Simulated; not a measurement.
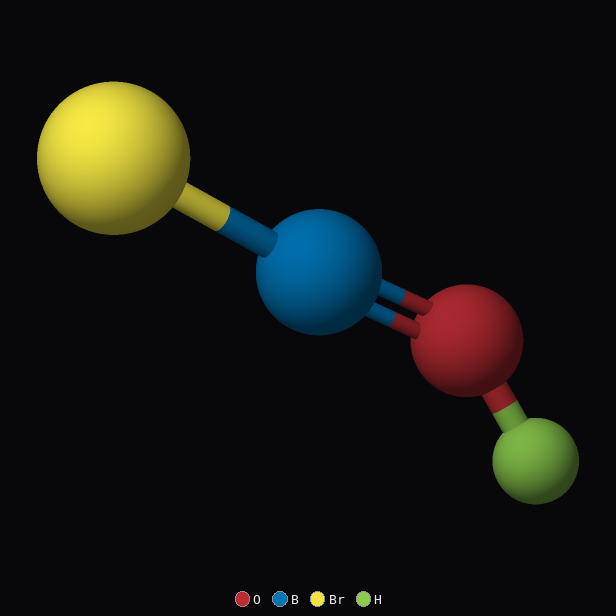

Source: calculation with the program.

A ball-and-stick model of a molecule.

State: charge +1, singlet.

Which formula does it have?

BBrHO(+), 4 atoms: 1 boron, 1 bromine, 1 hydrogen and 1 oxygen.

Give a SMILES string for it.

[H]/[O+]=B/Br

How many bonds of each kind are drawn?

1 B–O, 1 B–Br, 1 O–H.

The PBE0-D4/def2-TZVP relaxation behind this (4 atoms in its input) took 38 s (wall time) on 2 threads of Arm Neoverse N1. The host was shared, and the program was a development build.
